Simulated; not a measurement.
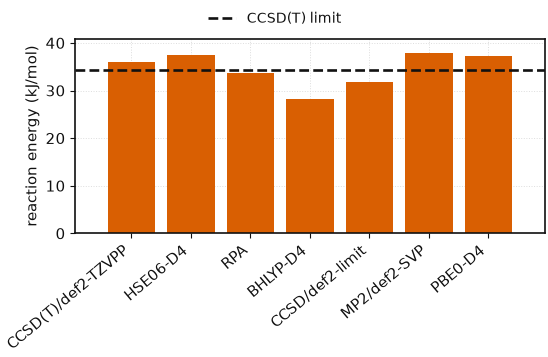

Electronic reaction energy of CH₅GaS (S[CH2][GaH2]) + SbH₃ ([SbH3]) → CH₅SSb (S[CH2][SbH2]) + GaH₃ ([GaH3]) (SMILES in brackets) at several levels (functionals in def2-TZVPP unless a basis is named), isolated molecules at PBE0-D4 triple-zeta geometries, minima by their frequencies, no zero-point or thermal terms. The line is frozen-core CCSD(T) at the basis limit (MP2 extrapolated from triple and quadruple zeta, plus CCSD(T) less MP2 in a smaller set). RPA holds a correlation term that converges slowly with the basis, so part of the distance to the limit is basis error. The distance of CCSD(T)/def2-TZVPP and MP2/def2-SVP to the limit includes basis error. Core potentials past Kr.

**What range do the values span, the line included?**

From 28.2 kJ/mol (BHLYP-D4) to 37.9 kJ/mol (MP2/def2-SVP).

**Which level comes closest to the line (CCSD(T) limit), and which misses most?**

Closest RPA (33.6 kJ/mol), against 34.3 kJ/mol; farthest BHLYP-D4 (28.2 kJ/mol).

Note: no scalar relativity up to krypton; outer-core shells are correlated without core-valence functions, which makes the correlated values less sure; spin-orbit coupling is left out, and with Sb it can shift these values.
